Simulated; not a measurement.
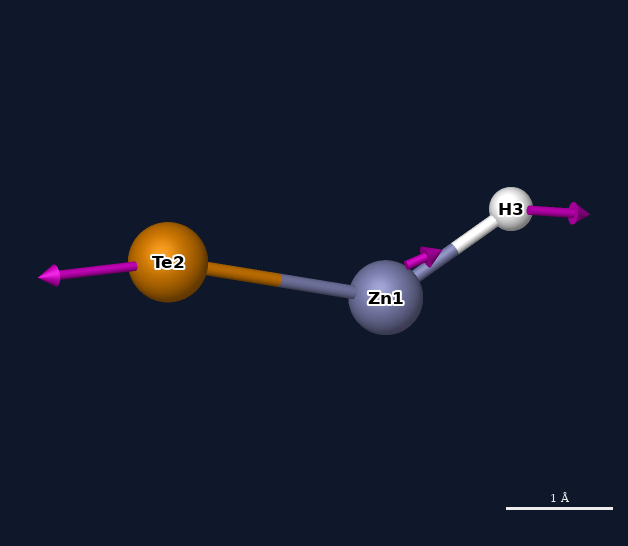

Arrows show the forces on the atoms, 0.7 Å of arrow for 1 eV/Å; forces under a tenth of the largest aren't drawn. Charge 0, doublet. Level of theory: PBE-D4/def2-TZVPP.

On which atom is the force largest, and how large is it?

Answer. On Te2: 1.46 eV/Å.

Along which bond is the force strongest?

Answer. Zn1–Te2, now 2.363 Å: the forces push its atoms apart, so a first step downhill lengthens it.

List the force components in the frame of the picture (x right, y up, z towards the viewer), in eV/Å.

| atom | Fx | Fy | Fz |
| --- | --- | --- | --- |
| Zn1 | 0.49 | 0.21 | −0.18 |
| Te2 | −1.32 | −0.16 | 0.61 |
| H3 | 0.83 | −0.06 | −0.42 |

Timing: the PBE-D4/def2-TZVPP run behind this (3 atoms in its input) took 9.5 s of wall time on 4 threads (processor not recorded). The program was a development build.
